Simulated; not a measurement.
**Geometry relaxation of C$_{5}$H$_{3}$ (part 3 of 3)**

C$_{5}$H$_{3}$ (slab, 32 atoms in the cell); DFT PBE, scalar-relativistic, plane waves, PAW, PAW set soft_1, no spin polarisation; cutoff 420 eV, 2×2×1 k-mesh, Gaussian smearing of 0.05 eV. The input holds or restrains some coordinates. It belongs to a series of runs on one base structure; here: end point B relaxed.

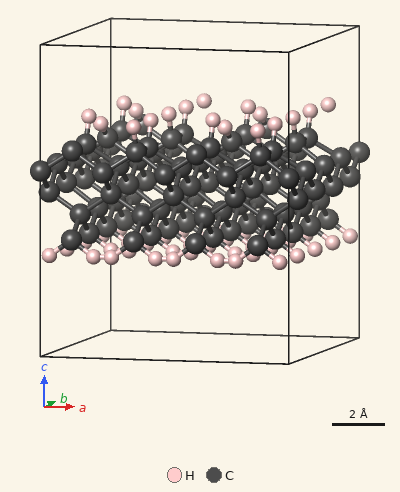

Fig. 1: The geometry at step 13 of the log (ball-and-stick view of the 2 × 2 repeat of the cell, with the vacuum cut short, seen slightly off an axis).

Trajectory as extended XYZ, continued:
```
32
Lattice="5.0487 0.0000 0.0000 0.0000 5.0487 0.0000 0.0000 0.0000 17.1356" Properties=species:S:1:pos:R:3:forces:R:3 step=4 energy=-5188.75110
H     2.1598    0.0000    1.0000   -9.0027  -0.0522   0.0847
H     0.3646    0.0000    1.0000    9.0096  -0.0543   0.0747
H     4.6842    0.0000    1.0000   -8.9805  -0.0524   0.0895
H     2.8890    0.0000    1.0000    8.9709  -0.0407   0.1055
H     2.1598    2.5244    1.0000   -8.9870   0.0445   0.0825
H     0.3646    2.5244    1.0000    8.9879   0.0471   0.0746
H     4.6842    2.5244    1.0000   -8.9819   0.0548   0.0691
H     2.8890    2.5244    1.0000    8.9838   0.0481   0.0772
C     1.2622    0.0000    1.6347   -0.0315  -0.1410   0.9625
C     3.7866    0.0000    1.6347    0.0257  -0.1228   1.0488
C     1.2622    2.5244    1.6347   -0.0138   0.1351   0.9966
C     3.7866    2.5244    1.6347    0.0063   0.1368   0.9611
C     1.2622    1.2622    2.5272    0.0118  -0.1097  -2.8749
C     3.7866    1.2622    2.5272   -0.0994   0.0800  -2.8767
C     1.2622    3.7866    2.5272    0.0307  -0.0957   0.5592
C     3.7866    3.7866    2.5272   -0.1025  -0.1155   0.5637
C     0.0022    1.2443    3.3544    0.0371   0.0241   0.0003
C     2.5211    1.2461    3.3541    0.0275   0.0945  -0.0114
C     0.0013    3.7896    3.4919   -0.0061   0.0335  -0.1076
C     2.5207    3.7889    3.4965   -0.0911  -0.0191  -0.1245
C     0.0105    0.0779    4.3400    0.0268  -0.0500   0.0280
C     2.5086    0.0761    4.3378    0.0070  -0.0436   0.0866
C    -0.0353    2.4354    4.2967   -0.0607  -0.0152   0.0692
C     2.5276    2.4336    4.3188    0.0969  -0.0377  -0.0906
C     1.2579    0.3642    5.2018   -0.0447  -0.0379  -0.1104
C     3.7835    0.4238    5.1334   -0.0778  -0.0540  -0.0456
C     1.2940    1.9594    5.1292   -0.1552   0.1279   0.3070
C     3.7744    2.0537    5.1330    0.0464   0.1222  -0.0379
H     3.7767    0.0016    6.1452    0.0293   0.0501   0.0390
H     1.5532    2.4553    6.1991   -0.2507  -0.2206  -0.0869
H     3.7680    2.5098    6.1396    0.0164  -0.0715   0.0119
H     5.6853    2.6933    5.8399    0.5716   0.3325   0.0720
32
Lattice="5.0487 0.0000 0.0000 0.0000 5.0487 0.0000 0.0000 0.0000 17.1356" Properties=species:S:1:pos:R:3:forces:R:3 step=7 energy=-5189.23907
H     2.1598    0.0000    1.0000   -9.0033  -0.0481   0.0928
H     0.3646    0.0000    1.0000    9.0051  -0.0542   0.0842
H     4.6842    0.0000    1.0000   -8.9936  -0.0569   0.0831
H     2.8890    0.0000    1.0000    8.9831  -0.0395   0.1062
H     2.1598    2.5244    1.0000   -8.9902   0.0489   0.0853
H     0.3646    2.5244    1.0000    8.9923   0.0474   0.0781
H     4.6842    2.5244    1.0000   -8.9853   0.0511   0.0756
H     2.8890    2.5244    1.0000    8.9927   0.0500   0.0727
C     1.2622    0.0000    1.6347   -0.0292  -0.1279   0.9697
C     3.7866    0.0000    1.6347    0.0538  -0.1284   1.0086
C     1.2622    2.5244    1.6347   -0.0143   0.1294   0.9490
C     3.7866    2.5244    1.6347   -0.0198   0.1257   0.9286
C     1.2622    1.2622    2.5272    0.0382  -0.0016  -2.8105
C     3.7866    1.2622    2.5272   -0.0111   0.0507  -2.8386
C     1.2622    3.7866    2.5272   -0.0264  -0.1152   0.5512
C     3.7866    3.7866    2.5272   -0.1133  -0.0733   0.5686
C     0.0034    1.2556    3.3557   -0.0869   0.0187  -0.0148
C     2.5236    1.2512    3.3526   -0.0224  -0.0056   0.0647
C    -0.0013    3.7894    3.4887   -0.0429   0.0538  -0.0655
C     2.5176    3.7842    3.4927    0.0401   0.0113  -0.0510
C     0.0002    0.0860    4.3309    0.0573  -0.0455  -0.0735
C     2.5089    0.0770    4.3381   -0.0649  -0.0405  -0.0756
C    -0.0309    2.4422    4.3170    0.6154  -0.3401   0.2850
C     2.5358    2.4283    4.3209   -0.0831  -0.0985  -0.0262
C     1.2436    0.3441    5.1796    0.1310  -1.0530  -0.2719
C     3.7802    0.4259    5.1319   -0.0042   0.2178   0.1151
C     1.2983    2.0106    5.1442   -0.3954   1.1410   0.2744
C     3.7843    2.0719    5.1350   -0.0194  -0.1846   0.1037
H     3.7894    0.0084    6.1460    0.0118  -0.0041   0.0165
H     1.4971    2.2552    6.2795   -0.4115  -0.2491  -0.4471
H     3.7802    2.5162    6.1424    0.0014  -0.0322   0.0203
H     6.0449    3.1518    5.7981    0.3936   0.7525   0.1404
32
Lattice="5.0487 0.0000 0.0000 0.0000 5.0487 0.0000 0.0000 0.0000 17.1356" Properties=species:S:1:pos:R:3:forces:R:3 step=10 energy=-5190.72886
H     2.1598    0.0000    1.0000   -9.0044  -0.0515   0.0948
H     0.3646    0.0000    1.0000    9.0044  -0.0574   0.0896
H     4.6842    0.0000    1.0000   -8.9886  -0.0538   0.0924
H     2.8890    0.0000    1.0000    8.9885  -0.0471   0.0990
H     2.1598    2.5244    1.0000   -8.9936   0.0372   0.0870
H     0.3646    2.5244    1.0000    8.9948   0.0367   0.0862
H     4.6842    2.5244    1.0000   -8.9990   0.0230   0.0762
H     2.8890    2.5244    1.0000    9.0024   0.0241   0.0740
C     1.2622    0.0000    1.6347   -0.0180  -0.1273   0.9720
C     3.7866    0.0000    1.6347    0.0205  -0.1144   1.0305
C     1.2622    2.5244    1.6347   -0.0048   0.1361   0.9083
C     3.7866    2.5244    1.6347   -0.0070   0.1011   0.8626
C     1.2622    1.2622    2.5272    0.0313  -0.0348  -2.7168
C     3.7866    1.2622    2.5272    0.0462  -0.0348  -2.6310
C     1.2622    3.7866    2.5272   -0.0658  -0.3381   0.5190
C     3.7866    3.7866    2.5272   -0.0725  -0.5304   0.4241
C     0.0054    1.2529    3.3593    0.0218   0.0304   0.0924
C     2.5221    1.2495    3.3562   -0.1660  -0.1188   0.1613
C    -0.0056    3.7712    3.4834   -0.1188   0.2426  -0.0694
C     2.5220    3.7681    3.4839    0.2498   0.2053  -0.0713
C    -0.0060    0.0667    4.3166    0.1505  -0.5442  -0.2838
C     2.5232    0.0578    4.3227   -0.2704  -0.4151  -0.3305
C    -0.0137    2.4252    4.3438    0.7956  -0.1686   0.2999
C     2.5301    2.4159    4.3364   -0.1582  -0.0314   0.1596
C     1.2507    0.2362    5.1282    0.2327  -1.4487  -0.3583
C     3.7835    0.4181    5.1343    0.0388   0.3110   0.1791
C     1.2809    2.0651    5.1745   -0.3261  -0.4340   0.7124
C     3.7879    2.0698    5.1410   -0.1541  -0.3729   0.1598
H     3.7951   -0.0020    6.1476   -0.0181  -0.0446  -0.0038
H     1.3689    2.2033    6.2894   -0.3339   0.3741  -0.6913
H     3.7840    2.5039    6.1503   -0.0152  -0.0489   0.0443
H     6.2575    3.6832    5.7897    0.1371   3.4973  -0.0702
32
Lattice="5.0487 0.0000 0.0000 0.0000 5.0487 0.0000 0.0000 0.0000 17.1356" Properties=species:S:1:pos:R:3:forces:R:3 step=13 energy=-5193.14617
H     2.1598    0.0000    1.0000   -9.0044  -0.0574   0.0943
H     0.3646    0.0000    1.0000    9.0044  -0.0633   0.0899
H     4.6842    0.0000    1.0000   -8.9860  -0.0628   0.0989
H     2.8890    0.0000    1.0000    8.9867  -0.0575   0.1030
H     2.1598    2.5244    1.0000   -8.9930   0.0274   0.0899
H     0.3646    2.5244    1.0000    8.9938   0.0268   0.0893
H     4.6842    2.5244    1.0000   -9.0031   0.0060   0.0800
H     2.8890    2.5244    1.0000    9.0045   0.0107   0.0799
C     1.2622    0.0000    1.6347   -0.0193  -0.1173   0.9614
C     3.7866    0.0000    1.6347    0.0189  -0.0888   1.0480
C     1.2622    2.5244    1.6347   -0.0072   0.1376   0.9009
C     3.7866    2.5244    1.6347    0.0037   0.0772   0.8440
C     1.2622    1.2622    2.5272    0.0167  -0.1114  -2.6603
C     3.7866    1.2622    2.5272    0.0573  -0.0887  -2.4586
C     1.2622    3.7866    2.5272   -0.0608  -0.5622   0.3983
C     3.7866    3.7866    2.5272   -0.0622  -0.9922   0.2755
C     0.0080    1.2433    3.3639    0.0147  -0.0660   0.0453
C     2.5193    1.2397    3.3595   -0.1313  -0.1809   0.1407
C    -0.0084    3.7579    3.4779    0.0178   0.2578   0.0223
C     2.5262    3.7547    3.4767    0.1262   0.2140   0.0275
C    -0.0046    0.0409    4.3046   -0.0848  -0.4121  -0.4823
C     2.5253    0.0328    4.3065   -0.0175  -0.2971  -0.4527
C    -0.0004    2.4073    4.3611    0.5452  -0.3133   0.0860
C     2.5189    2.3975    4.3539   -0.0032  -0.1528  -0.0067
C     1.2558    0.1487    5.1203    0.1777   1.3339  -0.6358
C     3.7846    0.3988    5.1284    0.0546   0.3062   0.1951
C     1.2769    2.0147    5.2013   -0.3111  -0.4685  -0.0929
C     3.7881    2.0615    5.1405   -0.1442  -0.5700   0.2920
H     3.7943   -0.0123    6.1468   -0.0277  -0.0812  -0.0040
H     1.3336    2.2443    6.2713   -0.2210   0.5342  -0.0776
H     3.7847    2.4885    6.1547   -0.0179  -0.1020   0.0307
H     6.2899    4.2663    5.7765    0.0727   1.9191   0.8797
32
Lattice="5.0487 0.0000 0.0000 0.0000 5.0487 0.0000 0.0000 0.0000 17.1356" Properties=species:S:1:pos:R:3:forces:R:3 step=16 energy=-5194.28173
H     2.1598    0.0000    1.0000   -9.0006  -0.0532   0.0918
H     0.3646    0.0000    1.0000    8.9999  -0.0549   0.0908
H     4.6842    0.0000    1.0000   -8.9928  -0.0565   0.0955
H     2.8890    0.0000    1.0000    8.9921  -0.0542   0.0980
H     2.1598    2.5244    1.0000   -8.9956   0.0356   0.0922
H     0.3646    2.5244    1.0000    8.9956   0.0340   0.0926
H     4.6842    2.5244    1.0000   -9.0012   0.0300   0.0883
H     2.8890    2.5244    1.0000    9.0011   0.0318   0.0874
C     1.2622    0.0000    1.6347   -0.0047  -0.1252   0.9491
C     3.7866    0.0000    1.6347    0.0099  -0.1186   0.9870
C     1.2622    2.5244    1.6347    0.0001   0.1355   0.9403
C     3.7866    2.5244    1.6347   -0.0018   0.1227   0.9092
C     1.2622    1.2622    2.5272    0.0028  -0.0710  -2.8414
C     3.7866    1.2622    2.5272    0.0113  -0.0082  -2.7998
C     1.2622    3.7866    2.5272    0.0030  -0.3187   0.4788
C     3.7866    3.7866    2.5272    0.0068  -0.4948   0.4689
C     0.0013    1.2508    3.3552    0.0106   0.0092  -0.0291
C     2.5236    1.2491    3.3545   -0.0107   0.0144  -0.0291
C    -0.0010    3.7723    3.4865    0.0213  -0.0408   0.0001
C     2.5259    3.7711    3.4857   -0.0255  -0.0314   0.0076
C    -0.0019    0.0593    4.3055   -0.0311  -0.0089   0.0972
C     2.5261    0.0576    4.3069    0.0532  -0.0092   0.0912
C     0.0047    2.4134    4.3451   -0.0507   0.0654  -0.0755
C     2.5216    2.4118    4.3411    0.0251   0.0569  -0.0480
C     1.2620    0.3565    5.1160   -0.0158   0.3412  -0.0095
C     3.7872    0.4211    5.1316   -0.0144  -0.0421  -0.0568
C     1.2642    2.0239    5.1664    0.0244  -0.0992  -0.0252
C     3.7862    2.0525    5.1432    0.0175   0.0103   0.0416
H     3.7890   -0.0104    6.1427   -0.0037  -0.0291   0.0071
H     1.2806    2.4000    6.2011   -0.0660   0.1118  -0.0911
H     3.7833    2.4829    6.1564    0.0035  -0.0698   0.0139
H     6.3024    4.7986    6.0399    0.0363   0.6834   0.2774
32
Lattice="5.0487 0.0000 0.0000 0.0000 5.0487 0.0000 0.0000 0.0000 17.1356" Properties=species:S:1:pos:R:3:forces:R:3 step=19 energy=-5194.41504
H     2.1598    0.0000    1.0000   -8.9970  -0.0443   0.0926
H     0.3646    0.0000    1.0000    8.9970  -0.0444   0.0925
H     4.6842    0.0000    1.0000   -8.9969  -0.0444   0.0926
H     2.8890    0.0000    1.0000    8.9969  -0.0443   0.0926
H     2.1598    2.5244    1.0000   -8.9969   0.0441   0.0925
H     0.3646    2.5244    1.0000    8.9970   0.0440   0.0926
H     4.6842    2.5244    1.0000   -8.9969   0.0439   0.0926
H     2.8890    2.5244    1.0000    8.9969   0.0441   0.0925
C     1.2622    0.0000    1.6347   -0.0006  -0.1315   0.9566
C     3.7866    0.0000    1.6347    0.0003  -0.1317   0.9573
C     1.2622    2.5244    1.6347    0.0002   0.1315   0.9564
C     3.7866    2.5244    1.6347   -0.0001   0.1317   0.9567
C     1.2622    1.2622    2.5272    0.0003  -0.0011  -2.8157
C     3.7866    1.2622    2.5272    0.0006  -0.0015  -2.8142
C     1.2622    3.7866    2.5272   -0.0002  -0.0044   0.5309
C     3.7866    3.7866    2.5272    0.0002  -0.0063   0.5323
C     0.0000    1.2621    3.3547    0.0003  -0.0007  -0.0062
C     2.5244    1.2619    3.3547   -0.0023   0.0024  -0.0071
C     0.0001    3.7864    3.4889   -0.0033   0.0017  -0.0020
C     2.5243    3.7863    3.4888    0.0027   0.0013  -0.0012
C     0.0001    0.0836    4.3268   -0.0021  -0.0009   0.0047
C     2.5244    0.0834    4.3268    0.0004   0.0039   0.0049
C     0.0000    2.4403    4.3273   -0.0007   0.0033  -0.0051
C     2.5242    2.4401    4.3271    0.0024   0.0066  -0.0011
C     1.2622    0.4448    5.1383    0.0005  -0.0018  -0.0015
C     3.7866    0.4454    5.1381   -0.0026  -0.0122   0.0054
C     1.2621    2.0782    5.1385    0.0017   0.0047   0.0006
C     3.7864    2.0788    5.1382    0.0022  -0.0030   0.0030
H     3.7862    0.0198    6.1527    0.0018   0.0017   0.0003
H     1.2623    2.5028    6.1534   -0.0002   0.0038   0.0030
H     3.7867    2.5038    6.1530   -0.0015   0.0017   0.0025
H     6.3109    5.0677    6.1529    0.0001   0.0018  -0.0010
```

Summary:

```tsv
quantity	value
outcome	converged under the restraints of the input
electrons treated	92
free energy	−5194.4150 eV
Fermi energy	2.944 eV
final volume	436.78 Å³
largest force (length of the vector) at the end, held atoms and coordinates included	8.998 eV/Å
wall time	99 s
peak memory	0.57 GiB
```

Remarks:

The k-point mesh may be coarse for a cell of this size, so the results may not be converged.

Hardware used: one thread of Arm Neoverse V2. The host was shared, and the program was a development build.
